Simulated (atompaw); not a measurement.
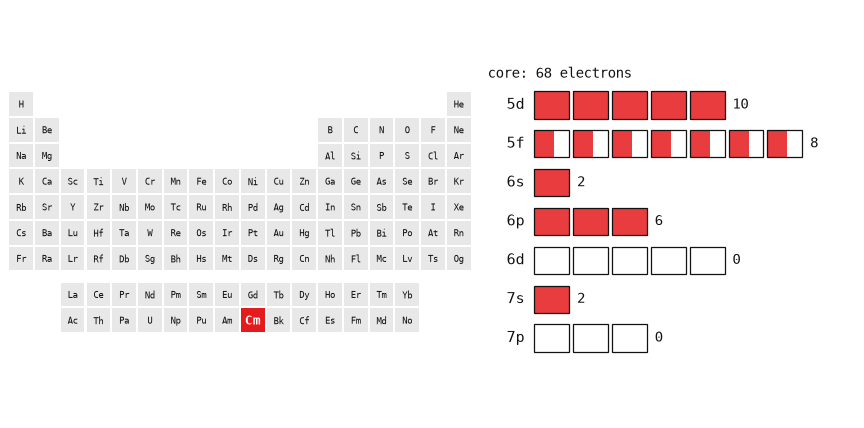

Figure 1. Left, the place of curium in the periodic table; right, the valence shells of the reference configuration: a box for each of the 2l + 1 orbitals, shaded by the share of the shell that is filled, with the electron count at the right.

## Pseudopotential generation for Cm

Curium (Cm, Z = 96), core [Xe] 4f14, reference valence 5d10 5f8 6s2 6p6 6d0 7s2 7p0, valence charge 28. Level asked for: PAW (atompaw) potential, PBE, scalar-relativistic, made with atompaw 4.2.0.5.

What the run reported:

- outcome: ended with an error
- hardware: 1 CPU thread, shared host
- wall time: 9 s

Diagnosis:

The generator stopped with the message “atompaw: The overlap operator has at least one negative eigenvalue!”. In words: the overlap operator built from these waves and projectors is not positive definite.

The input:
```
Cm 96
GGA-PBE scalarrelativistic loggrid 2001 logderivrange -11 5 401
7 7 6 5 0 0
7 1 0
6 2 0
5 3 8
0 0 0
c
c
c
c
c
v
v
c
c
c
c
v
v
c
c
v
v
c
v
3
2.65 2.55 1.80 1.40
n
n
n
y
0.8
n
custom rrkj gramschmidtortho sinc
4 0 vpsmatchnc
2.45
2.65
2.55
2.65
0.90
2.65
2.65
2.65
```

The lines that ask for output files, and the closing END, are left off the end of the input.

Command:
```bash
atompaw < Cm.input > Cm.log
```

Output:
```
 Completed calculations for Cm (AE)

 Exchange-correlation type: GGA, Perdew-Burke-Ernzerhof

 Radial integration grid is logarithmic
 r0 =   7.2470609E-05 h =   6.9571785E-03   n =      2001 rmax =   8.0000000E+01

 Scalar relativistic calculation

 AEatom converged in  36 iterations
   nz     =  96.00
   delta  =       3.698821064786E-14

 All Electron Orbital energies:
  n  l      occupancy      energy
  1  0      2.0000000E+00 -9.4799486E+03
  2  0      2.0000000E+00 -1.8018350E+03
  3  0      2.0000000E+00 -4.6106025E+02
  4  0      2.0000000E+00 -1.2033473E+02
  5  0      2.0000000E+00 -2.7141369E+01
  6  0      2.0000000E+00 -3.8686026E+00
  7  0      2.0000000E+00 -2.8708818E-01
  2  1      6.0000000E+00 -1.4714167E+03
  3  1      6.0000000E+00 -3.7035670E+02
  4  1      6.0000000E+00 -9.0788773E+01
  5  1      6.0000000E+00 -1.7826296E+01
  6  1      6.0000000E+00 -1.7132129E+00
  7  1      0.0000000E+00 -6.7148120E-02
  3  2      1.0000000E+01 -2.9728819E+02
  4  2      1.0000000E+01 -6.2998068E+01
  5  2      1.0000000E+01 -8.5473997E+00
  6  2      0.0000000E+00 -7.6116473E-02
  4  3      1.4000000E+01 -3.4190370E+01
  5  3      8.0000000E+00 -2.2525605E-01

 Total energy
   Total                    :   -62451.57997697316023

 ---
 Completed calculations for Cm (SC)

 Exchange-correlation type: GGA, Perdew-Burke-Ernzerhof

 Radial integration grid is logarithmic
 r0 =   7.2470609E-05 h =   6.9571785E-03   n =      2001 rmax =   8.0000000E+01

 Scalar relativistic calculation

 SCatom converged in   4 iterations
   nz     =  96.00
   delta  =       2.806674952106E-15

 Valence Electron Orbital energies:
  n  l      occupancy      energy
   6  0      2.0000000E+00 -3.8686026E+00
   7  0      2.0000000E+00 -2.8708818E-01
   6  1      6.0000000E+00 -1.7132129E+00
   7  1      0.0000000E+00 -6.7148120E-02
   5  2      1.0000000E+01 -8.5473997E+00
   6  2      0.0000000E+00 -7.6116473E-02
   5  3      8.0000000E+00 -2.2525605E-01

 Total energy
   Total                    :   -62451.57997695149970
   Valence                  :    -1593.48053537547753

 PAW parameters:
       lmax =            3
         rc =    2.6642965184916534
        irc =         1512
   rc_shape =    2.5553669194343436
    rc_vloc =    1.8045749833312286
    rc_core =    1.4047442273909299
   Vloc: VPS match (norm-conservation) with l= 4;e=   0.0000E+00
   Projector type: RRKJ pseudization + Gram-Schmidt ortho.
   Sinc^2 compensation charge shape zeroed at   2.5554E+00

 Number of basis functions     8
 No.   n  nodes  l      Energy         Cp coeff         Occ
  1    6    5    0   -0.3868603E+01  0.1000000E+01  0.2000000E+01
  2    7    6    0   -0.2870882E+00 -0.3391430E-01  0.2000000E+01
  3    6    4    1   -0.1713213E+01  0.1000000E+01  0.6000000E+01
  4    7    5    1   -0.6714812E-01 -0.8507528E-01  0.0000000E+00
  5    5    2    2   -0.8547400E+01  0.1000000E+01  0.1000000E+02
  6    6    3    2   -0.7611647E-01  0.5149270E+00  0.0000000E+00
  7    5    1    3   -0.2252560E+00  0.1000000E+01  0.8000000E+01
  8  999    2    3    0.8000000E+00 -0.1731641E+00  0.0000000E+00

 Eigenvalues of overlap operator (in the basis of projectors):
    1       -2.27815830E+00
    2       -2.82937427E-01
    3        3.96903172E-01
    4        1.33858565E+00
    5        4.66026656E+00
    6        1.08495186E+01
    7        1.19385150E+02
    8        1.17665426E+05

The overlap operator has at least one negative eigenvalue!
It might be not positive definite...
Program is stopping.
This probably means that your projectors are too similar
or that your PAW basis is incomplete.
Advice: try to change your input parameters (f.i. : reference energies).
```

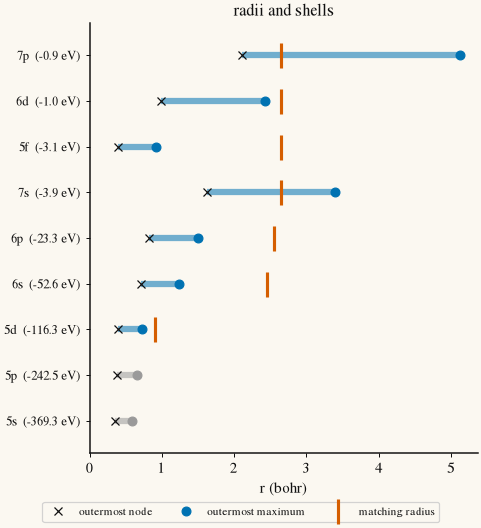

Figure 2. Outer shells of the all-electron reference atom: each bar runs from the outermost node (or the nucleus) to the outermost maximum of u(r); the tick is the radius chosen for the pseudo-wave. Shells without a tick have no pseudo-wave of their own. Levels, nodes and maxima are from ld1.x, scalar-relativistic.

- Radii against the shells: 5d: 0.90 bohr, outside the maximum; 6s: 2.45 bohr, outside the maximum; 6p: 2.55 bohr, outside the maximum; 7s: 2.65 bohr, between node and maximum; 5f: 2.65 bohr, outside the maximum; 6d: 2.65 bohr, outside the maximum; 7p: 2.65 bohr, between node and maximum.
